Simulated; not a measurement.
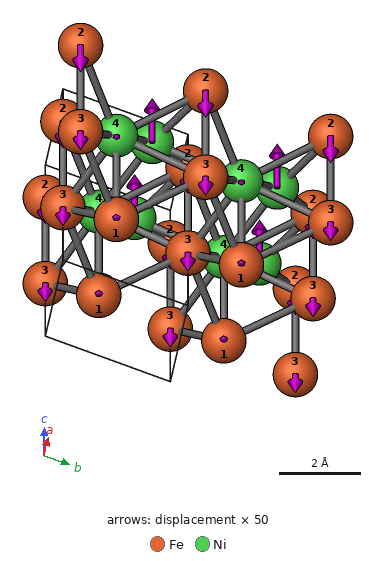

A relaxation of a crystal of Fe₃Ni₂ (a generated structure, set up in P3m1). The starting structure is drawn; purple arrows show the displacements, magnified 50 times.

A ball-and-stick model of the cell of the calculation, repeated 2 × 2 × 1 with one cell outlined, seen from a free direction.

Level of theory: DFT PBE, scalar-relativistic, plane waves, PAW.

Input
```yaml
crystal:
  lattice:
    - [3.8497169915, 0.0, 0.0]
    - [-1.9248584958, 3.3339527121, 0.0]
    - [0.0, 0.0, 4.8667663431]
  atoms:
    - { symbol: Fe, position: [0.6666666667, 0.3333333333, 0.0312609335], spin: 2.18 }
    - { symbol: Fe, position: [0.0, 0.0, 0.8097988936], spin: 2.18 }
    - { symbol: Fe, position: [0.0, 0.0, 0.3067926621], spin: -2.98 }
    - { symbol: Ni, position: [0.6666666667, 0.3333333333, 0.5198813689], spin: -0.2 }
    - { symbol: Ni, position: [0.3333333333, 0.6666666667, 0.7179545519], spin: 0.55 }
basis:
  ecutwfc: 420
kpoints:
  mp_grid: { grid: [12, 12, 8] }
hamiltonian:
  xc: pbe
scf:
  occupations: { method: gaussian, width: 0.1 }
output:
  forces: true
  stress: true
  eigenvalues: true
  populations: true
magnetization:
  spin_polarized: true
relax:
  adjacent_minimum: "off"
  f_tol: 0.01
  max_steps: 80
  cell: { stress_tol: 0.05 }
```

Launched with:
```bash
dft run input.yaml --threads 4 --pin off --max-ram 8192MiB --backend cpu --events-out ev --progress --plain --runs-dir out
```

Q: Atoms of which element are displaced furthest, and by how much?

A: Nickel: up to 0.025 Å, against 0.015 Å for iron.

Q: What happened in the run?

A: The largest move relative to the cell is that of Ni5, 0.025 Å along +c. By element the largest moves are Ni 0.025 Å, Fe 0.015 Å. The volume changes by +0.1 %, with a = b unchanged at 3.850 Å, c 4.867 → 4.873 Å (+0.1 %). Among the contacts that change: Ni4–Ni5 2.423 → 2.434 Å, Fe1–Ni5 2.695 → 2.684 Å, Fe1–Ni4 2.489 → 2.498 Å, Fe1–Fe2 2.470 → 2.479 Å. The space group stays P3m1 (No. 156). The energy falls by 0.2 meV per atom in 5 accepted moves (6 points after the start). The largest force component goes from 0.057 to 0.0015 eV/Å. The pressure goes from 0.19 to 0.00 GPa. The SCF was repeated once at an unchanged geometry on a basis and grid sized afresh for the cell, which shifted the energy by less than 0.05 meV per atom at most. The run may lie on a higher electronic state than the lowest, so the end point isn't shown to be the ground-state structure. The run took 5.1 min on 4 threads of Arm Neoverse V1, with other jobs on the host, peak memory 0.96 GiB.
